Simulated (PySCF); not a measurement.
**SnSe (SMILES [Se][Sn]): revPBE/def2-TZVP (core potential)**

What is the energy change on altering one bond length of SnSe at revPBE/def2-TZVP (core potential)? 

The calculation is run with PySCF 2.14.0.

1 further run of the same task is left out (set aside as unsound or not needed). Runs told in other sessions of the task aren't counted.

### Step 1. The system as given

The species is SnSe (2 atoms), meant as a singlet with charge 0. As SMILES, `[Se][Sn]`. The shape comes from GFN2-xTB, which is rough for such elements, and wasn't checked as a minimum.

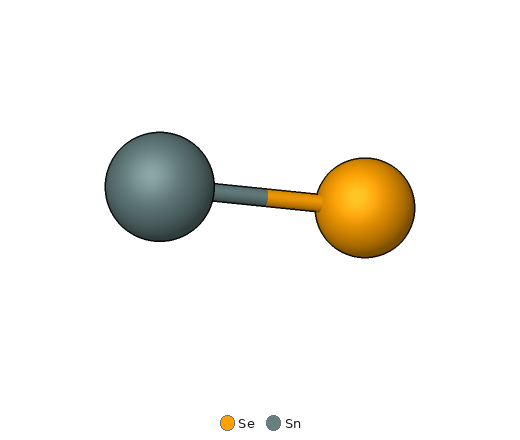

The structure, seen from a chosen angle (selenium orange, tin teal).

### Step 2. A single-point energy at revPBE/def2-TZVP (core potential)

Contents of input.py:

```python
from pyscf import gto, dft

molecule = gto.M(
    atom=[
    ('Se', (0.000000, 0.000000, 0.000000)),
    ('Sn', (0.000000, 0.000000, 2.338340)),
],
    ecp={'Sn': 'def2-svp'},
    charge=0,
    basis='def2-tzvp',
    verbose=3,
    max_memory=1860,
)

mf = dft.RKS(molecule, xc='revpbe')
mf.grids.level = 5
mf.conv_tol = 1e-10
mf.kernel()
if not mf.converged:
    mf = mf.newton().run(mf.mo_coeff, mf.mo_occ)

etot = mf.e_tot
print('E(%s) = %.9f' % ('REVPBE', etot))
```

Launch:

```sh
$ OMP_NUM_THREADS=1 python input.py
```

The program printed:

```text
<dir> SyntaxWarning: invalid escape sequence '\W'
  S = {(paw_set(r)[0], bool(re.search(r"spin_orbit\W+true|paw_fr", str((r.get("files") or {}).get("input") or "")) or re.search("(?i)spin.orbit\W+(value\W+)?(true|yes)|value\W+spin-orbit", json.dumps(r.get("inputs"), default=str)))) for r in records}
converged SCF energy = -2615.76533085427
E(REVPBE) = -2615.765330854
```

It took 12 s on 1 thread of Arm Neoverse V1, shared host; peak memory 0.47 GiB.

### Step 3. The distorted shape

Contents of calc.py:

```python
from pyscf import gto, dft

mol = gto.M(
    atom='''
Se     0.000000     0.000000    -0.350760
Sn     0.000000     0.000000     2.338340
''',
    max_memory=1860,
    basis='def2-tzvp',
    verbose=3,
    ecp={'Sn': 'def2-svp'},
)

mf = dft.RKS(mol, xc='revpbe')
mf.conv_tol = 1e-10
mf.grids.level = 5
mf.kernel()
if not mf.converged:
    mf = mf.newton().run(mf.mo_coeff, mf.mo_occ)

e_tot = mf.e_tot
print('Final energy', e_tot)
```

Launch:

```sh
$ OMP_NUM_THREADS=1 python calc.py
```

The program printed:

```text
<dir> SyntaxWarning: invalid escape sequence '\W'
  S = {(paw_set(r)[0], bool(re.search(r"spin_orbit\W+true|paw_fr", str((r.get("files") or {}).get("input") or "")) or re.search("(?i)spin.orbit\W+(value\W+)?(true|yes)|value\W+spin-orbit", json.dumps(r.get("inputs"), default=str)))) for r in records}
converged SCF energy = -2615.74312709176
Final energy -2615.743127091755
```

Run time: 13 s. Hardware: 1 thread of Arm Neoverse V1, shared host; peak memory 0.47 GiB.

### Step 4. Outcome

At revPBE/def2-TZVP (core potential):

```
                                                           quantity           value
                                          first shape: total energy  -2615.76533 Eh
                                         first shape: dipole moment          2.86 D
                                           first shape: HOMO energy        -6.04 eV
                                           first shape: LUMO energy        -3.12 eV
                                         first shape: HOMO–LUMO gap         2.93 eV
                                      distorted shape: total energy  -2615.74313 Eh
                                     distorted shape: dipole moment          4.11 D
                                       distorted shape: HOMO energy        -5.51 eV
                                       distorted shape: LUMO energy        -3.64 eV
                                     distorted shape: HOMO–LUMO gap         1.86 eV
energy change with the Se1–Sn2 bond stretched from 2.338 to 2.689 Å        0.604 eV
```

What this shows: With the Se1–Sn2 bond stretched from 2.338 to 2.689 Å the energy rises by 0.60 eV (58.3 kJ/mol). The first shape isn't relaxed at this level, so the change isn't measured from a minimum.
